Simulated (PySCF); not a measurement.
# C3H3BBrF: core binding energies at several levels of theory

Aim: compute the core binding energies of C3H3BBrF (`C#CCB(F)Br`) at several levels, and see how far they spread and what each costs.

Programs: PySCF 2.14.0, with density-fitted response routines of our own. Each step states its level of theory. These are calculated values for one molecule in the gas phase, unless marked as measured. Atoms are numbered from 0 throughout.

### 1 Starting geometry

9 atoms, charge 0, multiplicity 1; geometry from: GFN2-xTB. The atoms were then displaced at random by about 0.01 Å, so the start is not that level's minimum.

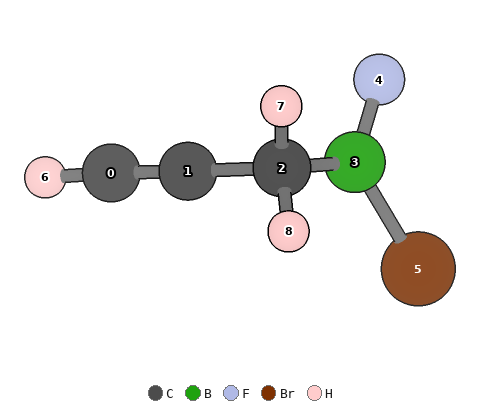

The starting geometry (carbon dark grey, boron green, fluorine light blue, bromine brown, hydrogen pink), atoms numbered.

### 2 Relaxing the molecule at PBE0-D3(BJ)/def2-SVP

What the job is given:

```
{"job": {"xc": "PBE0", "basis": "def2-SVP", "d3": "d3bj", "grid": 1, "shake": 0.01, "kind": "geom"}, "charge": 0, "multiplicity": 1}
C      2.134600    -0.143310    -0.314680
C      1.028680    -0.040100     0.187580
C     -0.326720     0.061670     0.744180
B     -1.304090    -0.092220    -0.448040
F     -1.696470    -1.293440    -0.878270
Br    -2.069050     1.369320    -1.374720
H      3.088490    -0.188710    -0.723860
H     -0.403940    -0.723680     1.492900
H     -0.393690     1.033320     1.281170
```

On the command line:

```
> OMP_NUM_THREADS=1 python probes_run.py task.json out
```

One launch serves the whole session: the jobs run in the order shown.

The log of the run:

```text
step   0  E = -2813.94609743  max force = 0.043404
step   1  E = -2813.94877818  max force = 0.012410
step   2  E = -2813.94918446  max force = 0.003454
step   3  E = -2813.94939555  max force = 0.003740
step   4  E = -2813.94951575  max force = 0.001501
step   5  E = -2813.94956522  max force = 0.001118
step   6  E = -2813.94958208  max force = 0.000802
step   7  E = -2813.94959198  max force = 0.001646
step   8  E = -2813.94963789  max force = 0.002085
step   9  E = -2813.94968798  max force = 0.001478
step  10  E = -2813.94969417  max force = 0.000507
step  11  E = -2813.94969339  max force = 0.000627
step  12  E = -2813.94969603  max force = 0.000415
optimisation converged
```

It took 1.9 min on 1 thread of Arm Neoverse N1, shared host; peak memory 0.49 GiB.

Step by step:

```csv
step,energy from step 0 (eV),largest force component (eV/Å)
0,0.0000,2.2319
1,-0.0729,0.6381
2,-0.0840,0.1776
3,-0.0897,0.1923
4,-0.0930,0.0772
5,-0.0944,0.0575
6,-0.0948,0.0412
7,-0.0951,0.0846
8,-0.0963,0.1072
9,-0.0977,0.0760
10,-0.0979,0.0261
11,-0.0979,0.0322
12,-0.0979,0.0213
```

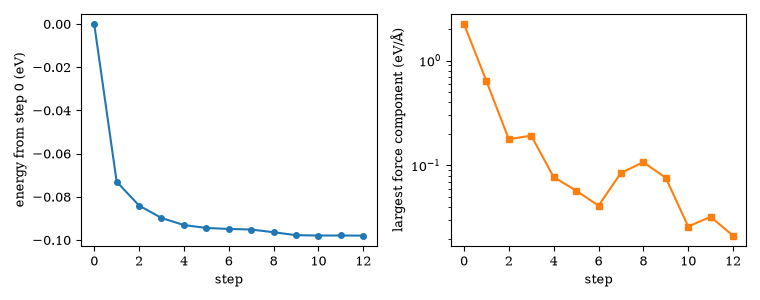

Energy and force, step by step.

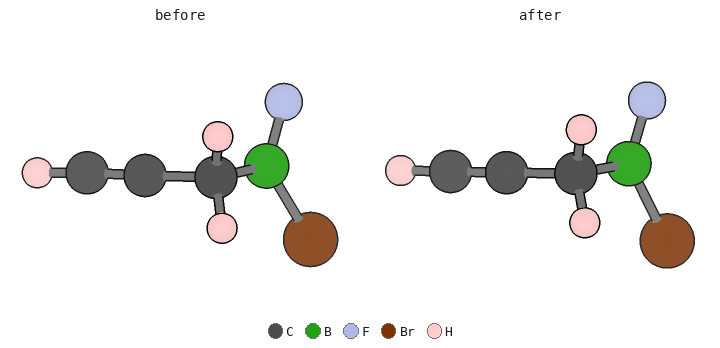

The geometry before (left) and after (right).

Distances of close pairs at the start and the end, largest changes first:

```csv
bond,before (Å),after (Å),change (Å)
C0–H6,1.039,1.074,+0.035
C2–B3,1.549,1.575,+0.025
B3–F4,1.335,1.315,-0.020
B3–Br5,1.892,1.912,+0.020
C2–H7,1.088,1.103,+0.015
C1–C2,1.469,1.457,-0.012
C2–H8,1.112,1.101,-0.012
C0–C1,1.219,1.211,-0.008
```

The end geometry stands in the next job.

```csv
at the end point,value
point group (found at 0.08 Å tolerance),C1
"rotational constants (GHz, main isotopes)","3.791, 1.285, 1.087"
dipole moment (D),1.18
```

### 3 Core-electron binding energies: SCAN, X2C

What the job is given:

```
{"job": {"kind": "xps"}, "charge": 0, "multiplicity": 1}
C      2.104567    -0.112662    -0.378080
C      1.033518    -0.040781     0.182948
C     -0.291573     0.036200     0.783084
B     -1.311553    -0.083261    -0.410784
F     -1.720927    -1.267797    -0.808820
Br    -1.964573     1.444453    -1.357003
H      3.060563    -0.176508    -0.863703
H     -0.440252    -0.801396     1.485160
H     -0.412678     0.982295     1.332374
```

Level: delta-SCF UKS SCAN, pcX-2 on the ionised atom, pcseg-1 elsewhere, spin-free X2C.

The log of the run:

```text
ground state, core basis on atom 0 (C), 143 functions
  cycle   1  E = -2839.42386014  |g| = 5.75e-01
  cycle   2  E = -2839.34588866  |g| = 8.74e-01
  cycle   3  E = -2839.49121046  |g| = 1.73e-01
  cycle   4  E = -2839.49670624  |g| = 6.35e-02
  cycle   5  E = -2839.49743470  |g| = 3.67e-02
  cycle   6  E = -2839.49775299  |g| = 6.11e-03
  cycle   7  E = -2839.49775855  |g| = 2.06e-03
  cycle   8  E = -2839.49775797  |g| = 8.43e-04
  cycle   9  E = -2839.49776036  |g| = 1.19e-04
  E(ground) = -2839.64439328 Eh
hole in C 1s of atom 0
  cycle   1  E = -2828.24944300  |g| = 1.50e+00
  cycle   2  E = -2824.17233885  |g| = 2.60e+00
  cycle   3  E = -2828.37931168  |g| = 8.21e-01
  cycle   4  E = -2828.56395244  |g| = 7.43e-01
  cycle   5  E = -2828.79489121  |g| = 2.52e-01
  cycle   6  E = -2828.82344906  |g| = 5.87e-02
  cycle   7  E = -2828.82448124  |g| = 4.07e-02
  cycle   8  E = -2828.82525983  |g| = 9.90e-03
  cycle   9  E = -2828.82546573  |g| = 6.89e-03
  cycle  10  E = -2828.82558955  |g| = 4.46e-03
  cycle  11  E = -2828.82562771  |g| = 2.30e-03
  cycle  12  E = -2828.82563253  |g| = 1.11e-03
  cycle  13  E = -2828.82563258  |g| = 6.23e-04
  cycle  14  E = -2828.82563234  |g| = 1.24e-04
  E(ion) = -2828.97106522 Eh   <S^2> = 0.8344   hole on atom = 1.000   binding energy = 290.436 eV
ground state, core basis on atom 1 (C), 143 functions
  cycle   1  E = -2839.49829880  |g| = 6.46e-02
  cycle   2  E = -2839.49654645  |g| = 8.79e-02
  cycle   3  E = -2839.49794678  |g| = 4.91e-02
  cycle   4  E = -2839.49856188  |g| = 8.23e-03
  cycle   5  E = -2839.49858468  |g| = 1.25e-03
  cycle   6  E = -2839.49858427  |g| = 3.15e-04
  E(ground) = -2839.64553378 Eh
hole in C 1s of atom 1
  cycle   1  E = -2828.23327362  |g| = 1.51e+00
  cycle   2  E = -2823.01339263  |g| = 2.78e+00
  cycle   3  E = -2828.14352316  |g| = 9.09e-01
  cycle   4  E = -2828.55860522  |g| = 7.23e-01
  cycle   5  E = -2828.75005372  |g| = 3.16e-01
  cycle   6  E = -2828.79599574  |g| = 9.37e-02
  cycle   7  E = -2828.80118858  |g| = 3.02e-02
  cycle   8  E = -2828.80207761  |g| = 1.40e-02
  cycle   9  E = -2828.80238387  |g| = 1.10e-02
  cycle  10  E = -2828.80261357  |g| = 7.31e-03
  cycle  11  E = -2828.80273403  |g| = 4.48e-03
  cycle  12  E = -2828.80277243  |g| = 1.70e-03
  cycle  13  E = -2828.80277438  |g| = 7.55e-04
  cycle  14  E = -2828.80277568  |g| = 2.18e-04
  E(ion) = -2828.94826050 Eh   <S^2> = 0.8696   hole on atom = 1.000   binding energy = 291.088 eV
ground state, core basis on atom 2 (C), 143 functions
  cycle   1  E = -2839.49335743  |g| = 5.94e-02
  cycle   2  E = -2839.49290888  |g| = 4.66e-02
  cycle   3  E = -2839.49264400  |g| = 5.57e-02
  cycle   4  E = -2839.49344212  |g| = 1.12e-02
  cycle   5  E = -2839.49347406  |g| = 5.20e-04
  cycle   6  E = -2839.49347573  |g| = 1.75e-04
  E(ground) = -2839.63986813 Eh
hole in C 1s of atom 2
  cycle   1  E = -2828.21422121  |g| = 1.51e+00
  cycle   2  E = -2827.29175741  |g| = 1.93e+00
  cycle   3  E = -2828.50007632  |g| = 7.19e-01
  cycle   4  E = -2828.64168248  |g| = 4.95e-01
  cycle   5  E = -2828.77020530  |g| = 1.02e-01
  cycle   6  E = -2828.77446184  |g| = 4.56e-02
  cycle   7  E = -2828.77548677  |g| = 1.12e-02
  cycle   8  E = -2828.77555321  |g| = 6.20e-03
  cycle   9  E = -2828.77557766  |g| = 3.22e-03
  cycle  10  E = -2828.77558897  |g| = 2.13e-03
  cycle  11  E = -2828.77560316  |g| = 1.32e-03
  cycle  12  E = -2828.77560875  |g| = 8.51e-04
  cycle  13  E = -2828.77561551  |g| = 4.79e-04
  E(ion) = -2828.92056647 Eh   <S^2> = 0.7702   hole on atom = 1.000   binding energy = 291.687 eV
ground state, core basis on atom 3 (B), 143 functions
  cycle   1  E = -2839.49130793  |g| = 5.74e-02
  cycle   2  E = -2839.49072179  |g| = 6.16e-02
  cycle   3  E = -2839.49155494  |g| = 2.38e-02
  cycle   4  E = -2839.49160170  |g| = 1.84e-02
  cycle   5  E = -2839.49169435  |g| = 2.26e-03
  cycle   6  E = -2839.49169667  |g| = 7.00e-04
  cycle   7  E = -2839.49169425  |g| = 1.19e-04
  E(ground) = -2839.64006922 Eh
hole in B 1s of atom 3
  cycle   1  E = -2831.76789438  |g| = 1.17e+00
  cycle   2  E = -2829.20843539  |g| = 2.31e+00
  cycle   3  E = -2831.99879517  |g| = 5.29e-01
  cycle   4  E = -2831.99546729  |g| = 5.19e-01
  cycle   5  E = -2832.16050878  |g| = 1.75e-01
  cycle   6  E = -2832.17660676  |g| = 1.02e-01
  cycle   7  E = -2832.18188841  |g| = 4.72e-02
  cycle   8  E = -2832.18283892  |g| = 2.16e-02
  cycle   9  E = -2832.18308507  |g| = 1.68e-02
  cycle  10  E = -2832.18330184  |g| = 1.11e-02
  cycle  11  E = -2832.18340473  |g| = 8.34e-03
  cycle  12  E = -2832.18347007  |g| = 2.33e-03
  cycle  13  E = -2832.18347711  |g| = 1.41e-03
  cycle  14  E = -2832.18347847  |g| = 5.51e-04
  cycle  15  E = -2832.18347921  |g| = 2.99e-04
  E(ion) = -2832.33006797 Eh   <S^2> = 0.9296   hole on atom = 1.000   binding energy = 198.915 eV
ground state, core basis on atom 4 (F), 143 functions
  cycle   1  E = -2839.53749214  |g| = 1.25e-01
  cycle   2  E = -2839.53651414  |g| = 1.01e-01
  cycle   3  E = -2839.53725770  |g| = 6.82e-02
  cycle   4  E = -2839.53787323  |g| = 2.43e-03
  cycle   5  E = -2839.53787392  |g| = 1.71e-03
  cycle   6  E = -2839.53787384  |g| = 4.77e-04
  E(ground) = -2839.68646704 Eh
hole in F 1s of atom 4
  cycle   1  E = -2813.14812197  |g| = 2.58e+00
  cycle   2  E = -2812.72717650  |g| = 2.25e+00
  cycle   3  E = -2813.76795633  |g| = 6.57e-01
  cycle   4  E = -2813.77366054  |g| = 6.49e-01
  cycle   5  E = -2814.02502715  |g| = 1.73e-01
  cycle   6  E = -2814.03610083  |g| = 9.80e-02
  cycle   7  E = -2814.04147871  |g| = 1.34e-02
  cycle   8  E = -2814.04157194  |g| = 4.60e-03
  cycle   9  E = -2814.04158604  |g| = 1.32e-03
  cycle  10  E = -2814.04158369  |g| = 6.87e-04
  cycle  11  E = -2814.04158663  |g| = 1.63e-04
  E(ion) = -2814.19632936 Eh   <S^2> = 0.7563   hole on atom = 1.000   binding energy = 693.622 eV
```

Run time: 47 s. Hardware: 1 thread of Arm Neoverse N1, shared host; peak memory 0.47 GiB.

The holes in one table. −ε is the ground-state orbital energy:

```csv
hole,stands for,environment,ΔSCF (eV),−ε (eV),⟨S²⟩
C1s on C0,C0,terminal alkyne carbon,290.44,273.7,0.834
C1s on C1,C1,alkyne carbon,291.09 (doubtful),274.2,0.870
C1s on C2,C2,propargylic sp3 CH2 bonded to B,291.69,274.6,0.770
B1s on B3,B3,"boron bonded to C, Br, F",198.92 (doubtful),183.3,0.930
F1s on F4,F4,fluorine bonded to B,693.62,667.7,0.756
```

Doubtful: the ion did not converge, its hole moved, or its ⟨S²⟩ is well above 0.75. Rows just under that mark are hardly safer.

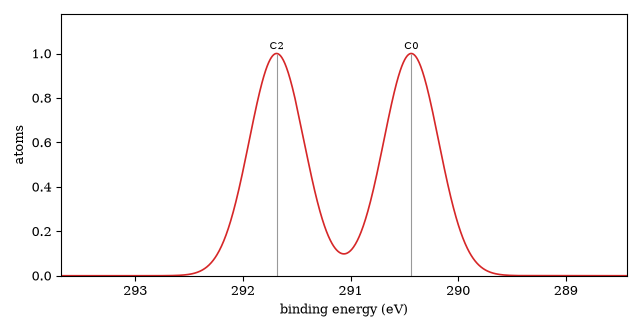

The C1s photoelectron lines, weighted by the number of atoms. Only 2 of the 3 C atoms are covered by sound results. Lines are broadened to a width of 0.60 eV (Gaussian).

### 4 X-ray photoelectron lines: B3LYP, X2C

Same as in step 3 but for these lines:

```diff
@@ -1,2 +1,2 @@
-{"job": {"kind": "xps"}, "charge": 0, "multiplicity": 1}
+{"job": {"kind": "xps", "xc": "B3LYP"}, "charge": 0, "multiplicity": 1}
 C      2.104567    -0.112662    -0.378080
```

Method: delta-SCF UKS B3LYP, pcX-2 on the ionised atom, pcseg-1 elsewhere, spin-free X2C.

The log of the run:

```text
ground state, core basis on atom 0 (C), 143 functions
  cycle   1  E = -2839.58738853  |g| = 5.44e-01
  cycle   2  E = -2839.52905673  |g| = 7.86e-01
  cycle   3  E = -2839.64810643  |g| = 1.45e-01
  cycle   4  E = -2839.65229915  |g| = 6.09e-02
  cycle   5  E = -2839.65311359  |g| = 2.13e-02
  cycle   6  E = -2839.65321104  |g| = 3.75e-03
  cycle   7  E = -2839.65321558  |g| = 9.75e-04
  cycle   8  E = -2839.65321735  |g| = 2.46e-04
  E(ground) = -2839.65701018 Eh
hole in C 1s of atom 0
  cycle   1  E = -2828.40716816  |g| = 1.51e+00
  cycle   2  E = -2826.74936878  |g| = 2.14e+00
  cycle   3  E = -2828.85416871  |g| = 4.29e-01
  cycle   4  E = -2828.94830954  |g| = 2.22e-01
  cycle   5  E = -2828.96246962  |g| = 1.52e-01
  cycle   6  E = -2828.97261152  |g| = 1.90e-02
  cycle   7  E = -2828.97285335  |g| = 1.04e-02
  cycle   8  E = -2828.97294690  |g| = 5.48e-03
  cycle   9  E = -2828.97299371  |g| = 3.22e-03
  cycle  10  E = -2828.97301742  |g| = 1.48e-03
  cycle  11  E = -2828.97302007  |g| = 3.23e-04
  E(ion) = -2828.97682402 Eh   <S^2> = 0.7794   hole on atom = 1.000   binding energy = 290.623 eV
ground state, core basis on atom 1 (C), 143 functions
  cycle   1  E = -2839.65393122  |g| = 4.61e-02
  cycle   2  E = -2839.65347357  |g| = 4.85e-02
  cycle   3  E = -2839.65380046  |g| = 3.17e-02
  cycle   4  E = -2839.65404829  |g| = 4.37e-03
  cycle   5  E = -2839.65405245  |g| = 2.46e-04
  E(ground) = -2839.65792308 Eh
hole in C 1s of atom 1
  cycle   1  E = -2828.39271784  |g| = 1.52e+00
  cycle   2  E = -2827.21589807  |g| = 2.06e+00
  cycle   3  E = -2828.83095755  |g| = 5.00e-01
  cycle   4  E = -2828.89990921  |g| = 3.07e-01
  cycle   5  E = -2828.94478189  |g| = 9.71e-02
  cycle   6  E = -2828.95017208  |g| = 1.61e-02
  cycle   7  E = -2828.95037813  |g| = 9.82e-03
  cycle   8  E = -2828.95049430  |g| = 4.95e-03
  cycle   9  E = -2828.95057373  |g| = 3.07e-03
  cycle  10  E = -2828.95059569  |g| = 1.57e-03
  cycle  11  E = -2828.95059908  |g| = 4.51e-04
  E(ion) = -2828.95449316 Eh   <S^2> = 0.7868   hole on atom = 1.000   binding energy = 291.255 eV
ground state, core basis on atom 2 (C), 143 functions
  cycle   1  E = -2839.64874112  |g| = 4.21e-02
  cycle   2  E = -2839.64872690  |g| = 1.55e-02
  cycle   3  E = -2839.64872186  |g| = 1.61e-02
  cycle   4  E = -2839.64877231  |g| = 5.77e-03
  cycle   5  E = -2839.64878106  |g| = 5.47e-04
  cycle   6  E = -2839.64878270  |g| = 1.01e-04
  E(ground) = -2839.65271065 Eh
hole in C 1s of atom 2
  cycle   1  E = -2828.37513718  |g| = 1.52e+00
  cycle   2  E = -2827.70859514  |g| = 1.80e+00
  cycle   3  E = -2828.77476953  |g| = 5.55e-01
  cycle   4  E = -2828.84018570  |g| = 4.17e-01
  cycle   5  E = -2828.92726569  |g| = 6.08e-02
  cycle   6  E = -2828.92882007  |g| = 2.41e-02
  cycle   7  E = -2828.92909175  |g| = 5.34e-03
  cycle   8  E = -2828.92910605  |g| = 1.61e-03
  cycle   9  E = -2828.92910698  |g| = 9.40e-04
  cycle  10  E = -2828.92910876  |g| = 3.99e-04
  E(ion) = -2828.93305753 Eh   <S^2> = 0.7589   hole on atom = 1.000   binding energy = 291.697 eV
ground state, core basis on atom 3 (B), 143 functions
  cycle   1  E = -2839.64951583  |g| = 3.78e-02
  cycle   2  E = -2839.64946865  |g| = 2.69e-02
  cycle   3  E = -2839.64961156  |g| = 1.26e-02
  cycle   4  E = -2839.64964558  |g| = 3.56e-03
  cycle   5  E = -2839.64964635  |g| = 1.04e-03
  cycle   6  E = -2839.64964789  |g| = 2.96e-04
  E(ground) = -2839.65342097 Eh
hole in B 1s of atom 3
  cycle   1  E = -2831.91107922  |g| = 1.17e+00
  cycle   2  E = -2829.60575436  |g| = 2.21e+00
  cycle   3  E = -2832.16464072  |g| = 5.03e-01
  cycle   4  E = -2832.28968385  |g| = 2.68e-01
  cycle   5  E = -2832.31115627  |g| = 1.78e-01
  cycle   6  E = -2832.32586899  |g| = 4.58e-02
  cycle   7  E = -2832.32685735  |g| = 1.66e-02
  cycle   8  E = -2832.32696381  |g| = 5.48e-03
  cycle   9  E = -2832.32699385  |g| = 2.85e-03
  cycle  10  E = -2832.32700745  |g| = 1.41e-03
  cycle  11  E = -2832.32701816  |g| = 8.80e-04
  cycle  12  E = -2832.32702047  |g| = 4.59e-04
  E(ion) = -2832.33077598 Eh   <S^2> = 0.7873   hole on atom = 1.000   binding energy = 199.259 eV
ground state, core basis on atom 4 (F), 143 functions
  cycle   1  E = -2839.69968332  |g| = 8.55e-02
  cycle   2  E = -2839.69939808  |g| = 5.83e-02
  cycle   3  E = -2839.69965409  |g| = 3.97e-02
  cycle   4  E = -2839.69988376  |g| = 3.63e-03
  cycle   5  E = -2839.69988444  |g| = 1.64e-03
  cycle   6  E = -2839.69988554  |g| = 3.00e-04
  E(ground) = -2839.70341258 Eh
hole in F 1s of atom 4
  cycle   1  E = -2813.32136474  |g| = 2.60e+00
  cycle   2  E = -2813.18666217  |g| = 2.15e+00
  cycle   3  E = -2814.10930530  |g| = 4.49e-01
  cycle   4  E = -2814.09228725  |g| = 4.67e-01
  cycle   5  E = -2814.21788601  |g| = 8.84e-02
  cycle   6  E = -2814.22090288  |g| = 4.38e-02
  cycle   7  E = -2814.22190748  |g| = 6.45e-03
  cycle   8  E = -2814.22192777  |g| = 1.42e-03
  cycle   9  E = -2814.22192997  |g| = 3.18e-04
  E(ion) = -2814.22552312 Eh   <S^2> = 0.7544   hole on atom = 1.000   binding energy = 693.289 eV
```

Wall time 63 s (1 thread of Arm Neoverse N1, shared host); peak memory 0.55 GiB.

The holes in one table. −ε is the ground-state orbital energy:

```csv
hole,stands for,environment,ΔSCF (eV),−ε (eV),⟨S²⟩
C1s on C0,C0,terminal alkyne carbon,290.62,277.1,0.779
C1s on C1,C1,alkyne carbon,291.26,277.5,0.787
C1s on C2,C2,propargylic sp3 CH2 bonded to B,291.70,277.9,0.759
B1s on B3,B3,"boron bonded to C, Br, F",199.26,186.9,0.787
F1s on F4,F4,fluorine bonded to B,693.29,673.1,0.754
```

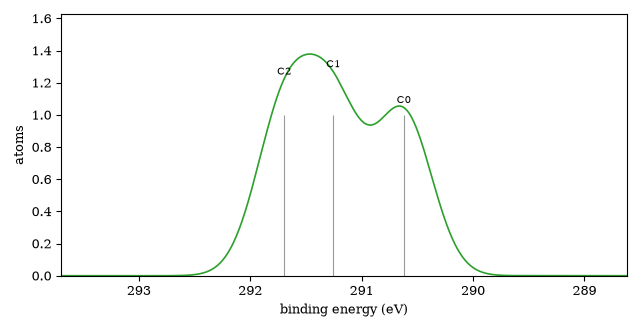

The C1s photoelectron lines, weighted by the number of atoms. Lines are broadened to a width of 0.60 eV (Gaussian).

(Part 1 of 4 ends here.)
